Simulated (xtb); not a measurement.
**Single-point calculation of C$_{2}$H$_{6}$O$_{2}$Si**

C$_{2}$H$_{6}$O$_{2}$Si, SMILES O=C(O)C[SiH3], computed with GFN1-xTB, ddCOSMO solvent benzene (xtb 6.7.1).

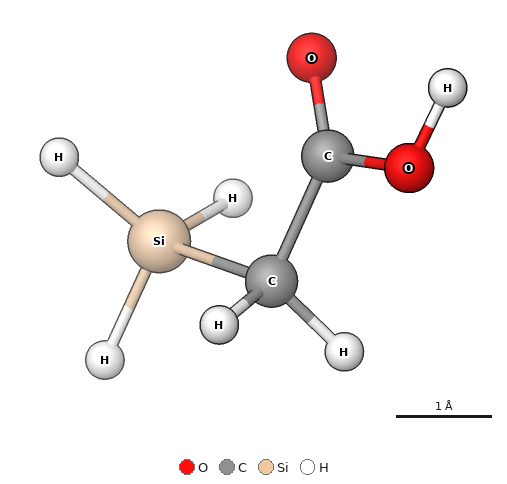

Figure 1. The structure as given in the input (ball-and-stick view, seen at a tilt).

### Input (start.xyz)
```
11
start
O      0.97076     0.35382     1.41939
C      0.06665     0.81572     0.81117
O     -0.57168     1.96264     1.21416
C     -0.57528     0.24165    -0.40638
Si     0.49516    -1.34511    -0.80407
H     -0.17760     2.28179     2.02259
H     -0.57897     0.90774    -1.24110
H     -1.63723    -0.00051    -0.24594
H     -0.10788    -1.97062    -1.95383
H      1.84835    -0.97909    -1.11578
H      0.34888    -2.33630     0.25666
```

Hardware: 1 thread of Arm Neoverse V1, 24 GiB of memory available, shared host.

Run as:
```bash
xtb start.xyz --gfn 1 --sp --cosmo benzene --parallel 1 | tee run.log
```

### What the program printed
```
* xtb version 6.7.1
   ID    Z sym.   atoms
    1    8 O      1, 3
    2    6 C      2, 4
    3   14 Si     5
    4    1 H      6-11

           -------------------------------------------------
          |                Calculation Setup                |
           -------------------------------------------------

          program call               : xtb start.xyz --gfn 1 --sp --cosmo benzene --parallel 1
          coordinate file            : start.xyz
          omp threads                :                     1

           -------------------------------------------------
          |                 G F N 1 - x T B                 |
           -------------------------------------------------

      * Hamiltonian:
        H0-scaling (s, p, d)           1.850000    2.250000    2.000000
        zeta-weighting                 0.000000
      * Dispersion:
        s8                             2.400000
        a1                             0.630000
        a2                             5.000000
        s9                             0.000000
      * Repulsion:
        kExp                           1.500000
        rExp                           1.000000
      * Coulomb:
        alpha                          2.000000
        third order                    atomic
        anisotropic                    false
      * Halogen bond correction:
        rad-scale                      1.300000
        damping                        0.440000

      * Solvation model:               COSMO
        Solvent                        benzene
        Parameter file                 internal GFN1-xTB/ALPB+COSMO
        Dielectric constant                7.0000E+00
        Reference state                gsolv [1 M gas/solution]
        Free energy shift                  0.0000E+00 Eh       0.0000E+00 kcal/mol
        Temperature                        2.9815E+02 K
        Density                            8.6700E-01 kg/L
        Solvent mass                       7.8110E+01 g/mol
        vdW Radii scaling                  1.0000E+00
        Surface tension                    1.0000E-05 Eh       1.5569E+01 dyn/cm
        Grid points                               230 per atom

          ...................................................
          :                      SETUP                      :
          :.................................................:
          :  # basis functions                  38          :
          :  # atomic orbitals                  37          :
          :  # shells                           23          :
          :  # electrons                        30          :
          :  # halogen bonds                     0          :
          :  max. iterations                   250          :
          :  Hamiltonian                  GFN1-xTB          :
          :  restarted?                      false          :
          :  GBSA solvation                   true          :
          :  PC potential                    false          :
          :  electronic temp.          300.0000000     K    :
          :  accuracy                    1.0000000          :
          :  -> integral cutoff          0.2500000E+02      :
          :  -> integral neglect         0.1000000E-07      :
          :  -> SCF convergence          0.1000000E-05 Eh   :
          :  -> wf. convergence          0.2000000E-04 e    :
          :  Broyden damping             0.4000000          :
          :  net charge                          0          :
          :  unpaired electrons                  0          :
          ...................................................

 iter      E             dE          RMSdq      gap      omega  full diag
   1    -18.8006163 -0.188006E+02  0.734E+00    6.45       0.0  T
   2    -18.9160065 -0.115390E+00  0.416E+00    4.99       1.0  T
   3    -18.9140537  0.195282E-02  0.167E+00    5.29       1.0  T
   4    -18.9194942 -0.544045E-02  0.195E-01    5.00       1.0  T
   5    -18.9194874  0.675703E-05  0.553E-02    5.06       1.0  T
   6    -18.9196162 -0.128756E-03  0.198E-02    5.05       1.5  T
   7    -18.9195888  0.273819E-04  0.211E-03    5.05      14.3  T
   8    -18.9195807  0.804309E-05  0.207E-03    5.05      14.6  T
   9    -18.9195809 -0.123291E-06  0.128E-04    5.05     235.4  T
  10    -18.9195810 -0.115799E-06  0.716E-05    5.05     420.9  T

   *** convergence criteria satisfied after 10 iterations ***

         #    Occupation            Energy/Eh            Energy/eV
      -------------------------------------------------------------
         1        2.0000           -0.8273124             -22.5123
       ...           ...                  ...                  ...
         9        2.0000           -0.5524605             -15.0332
        10        2.0000           -0.5430079             -14.7760
        11        2.0000           -0.5258371             -14.3088
        12        2.0000           -0.4876383             -13.2693
        13        2.0000           -0.4779775             -13.0064
        14        2.0000           -0.4711993             -12.8220
        15        2.0000           -0.4525925             -12.3157 (HOMO)
        16                         -0.2668764              -7.2621 (LUMO)
        17                         -0.2050679              -5.5802
        18                         -0.1765161              -4.8032
        19                         -0.1665275              -4.5314
        20                         -0.1178020              -3.2056
       ...                                ...                  ...
        37                          1.5414819              41.9459
      -------------------------------------------------------------
                  HL-Gap            0.1857162 Eh            5.0536 eV
             Fermi-level           -0.3597345 Eh           -9.7889 eV

 SCC (total)                   0 d,  0 h,  0 min,  0.074 sec
 SCC setup                      ...        0 min,  0.001 sec (  0.939%)
 Dispersion                     ...        0 min,  0.000 sec (  0.042%)
 classical contributions        ...        0 min,  0.000 sec (  0.012%)
 integral evaluation            ...        0 min,  0.002 sec (  2.377%)
 iterations                     ...        0 min,  0.062 sec ( 83.650%)
 molecular gradient             ...        0 min,  0.007 sec (  9.689%)
 printout                       ...        0 min,  0.002 sec (  3.269%)

         :::::::::::::::::::::::::::::::::::::::::::::::::::::
         ::                     SUMMARY                     ::
         :::::::::::::::::::::::::::::::::::::::::::::::::::::
         :: total energy             -18.755190215520 Eh    ::
         :: w/o Gsasa/hb/shift       -18.741236213949 Eh    ::
         :: gradient norm              0.104429953992 Eh/a0 ::
         :: HOMO-LUMO gap              5.053594200361 eV    ::
         ::.................................................::
         :: SCC energy               -18.919580970480 Eh    ::
         :: -> electrostatic           0.093586701255 Eh    ::
         :: -> Gsolv                  -0.021638656748 Eh    ::
         ::    -> Gelec               -0.007684655177 Eh    ::
         ::    -> Gsasa               -0.013954001570 Eh    ::
         ::    -> Ghb                  0.000000000000 Eh    ::
         ::    -> Gshift               0.000000000000 Eh    ::
         :: repulsion energy           0.167874430277 Eh    ::
         :: dispersion energy         -0.003483675316 Eh    ::
         :: halogen bond corr.         0.000000000000 Eh    ::
         :: add. restraining           0.000000000000 Eh    ::
         :: total charge              -0.000000000000 e     ::
         :::::::::::::::::::::::::::::::::::::::::::::::::::::

           -------------------------------------------------
          |                Property Printout                |
           -------------------------------------------------

    * Orbital Energies and Occupations

         #    Occupation            Energy/Eh            Energy/eV
      -------------------------------------------------------------
         1        2.0000           -0.8273124             -22.5123
       ...           ...                  ...                  ...
         3        2.0000           -0.7048854             -19.1809
         4        2.0000           -0.6673480             -18.1595
         5        2.0000           -0.6346351             -17.2693
         6        2.0000           -0.6345569             -17.2672
         7        2.0000           -0.6250884             -17.0095
         8        2.0000           -0.6003690             -16.3369
         9        2.0000           -0.5524605             -15.0332
        10        2.0000           -0.5430079             -14.7760
        11        2.0000           -0.5258371             -14.3088
        12        2.0000           -0.4876383             -13.2693
        13        2.0000           -0.4779775             -13.0064
        14        2.0000           -0.4711993             -12.8220
        15        2.0000           -0.4525925             -12.3157 (HOMO)
        16                         -0.2668764              -7.2621 (LUMO)
        17                         -0.2050679              -5.5802
        18                         -0.1765161              -4.8032
        19                         -0.1665275              -4.5314
        20                         -0.1178020              -3.2056
        21                         -0.1106002              -3.0096
        22                         -0.1046183              -2.8468
        23                         -0.0701868              -1.9099
        24                         -0.0667366              -1.8160
        25                         -0.0563782              -1.5341
        26                         -0.0526423              -1.4325
       ...                                ...                  ...
        37                          1.5414819              41.9459
      -------------------------------------------------------------
                  HL-Gap            0.1857162 Eh            5.0536 eV
             Fermi-level           -0.3597345 Eh           -9.7889 eV

  Mulliken/CM5 charges         n(s)   n(p)   n(d)
     1     -0.52336 -0.57393   1.713  4.810  0.000
     2      0.60931  0.66348   0.985  2.406  0.000
     3     -0.53321 -0.73410   1.704  4.829  0.000
     4     -0.21186 -0.27789   1.034  3.177  0.000
     5      0.27138 -0.03654   1.305  1.905  0.518
     6      0.39630  0.57795   0.604  0.000  0.000
     7      0.09379  0.15683   0.906  0.000  0.000
     8      0.09368  0.15204   0.906  0.000  0.000
     9     -0.07486  0.01469   1.075  0.000  0.000
    10     -0.05568  0.03615   1.056  0.000  0.000
    11     -0.06549  0.02132   1.065  0.000  0.000

Wiberg/Mayer (AO) data.
largest (>0.10) Wiberg bond orders for each atom

 ---------------------------------------------------------------------------
     #   Z sym  total        # sym  WBO       # sym  WBO       # sym  WBO
 ---------------------------------------------------------------------------
     1   8      2.030 --     2      1.687     3      0.123     5      0.118
     2   6      3.806 --     1      1.687     3      1.081     4      0.980
     3   8      2.073 --     2      1.081     6      0.829     1      0.123
     4   6      3.933 --     5      0.987     2      0.980     7      0.918
                             8      0.913
     5  14      4.052 --     4      0.987     9      0.941    11      0.937
                            10      0.936     1      0.118
     6   1      0.856 --     3      0.829
     7   1      0.992 --     4      0.918
     8   1      0.991 --     4      0.913
     9   1      0.989 --     5      0.941
    10   1      0.992 --     5      0.936
    11   1      0.991 --     5      0.937
 ---------------------------------------------------------------------------

Topologies differ in total number of bonds
Writing topology from bond orders to xtbtopo.mol

 dipole moment from electron density (au)
     X       Y       Z
  -0.5886   0.7332  -0.1117  total (Debye):    2.407

           -------------------------------------------------
          | TOTAL ENERGY              -18.755190215520 Eh   |
          | GRADIENT NORM               0.104429953992 Eh/α |
          | HOMO-LUMO GAP               5.053594200361 eV   |
           -------------------------------------------------

------------------------------------------------------------------------
------------------------------------------------------------------------
 total:
 *  cpu-time:     0 d,  0 h,  0 min,  0.080 sec
 * ratio c/w:     1.000 speedup
 SCF:
 *  cpu-time:     0 d,  0 h,  0 min,  0.074 sec
 * ratio c/w:     1.000 speedup
```

### Standard error
```
normal termination of xtb
```

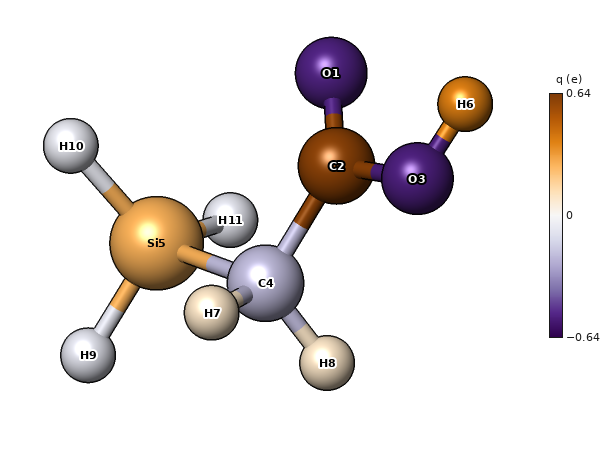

Figure 2. Mulliken charges, as the colour of each atom (ball-and-stick view, seen at a tilt; atoms are numbered from 1 in the order of the input). By element: O −0.53 to −0.52, C −0.21 to +0.61, Si +0.27 and H −0.07 to +0.40 e.

### Results in brief

| quantity | value |
| --- | --- |
| outcome | converged |
| electrons treated | 30 |
| total energy | −18.755190 hartree |
| dispersion energy | −0.003484 hartree |
| solvation energy | −0.021639 hartree |
| basis functions | 38 |
| HOMO | −12.32 eV |
| LUMO | −7.26 eV |
| dipole moment | 2.41 D |
| peak memory | 0.074 GiB |
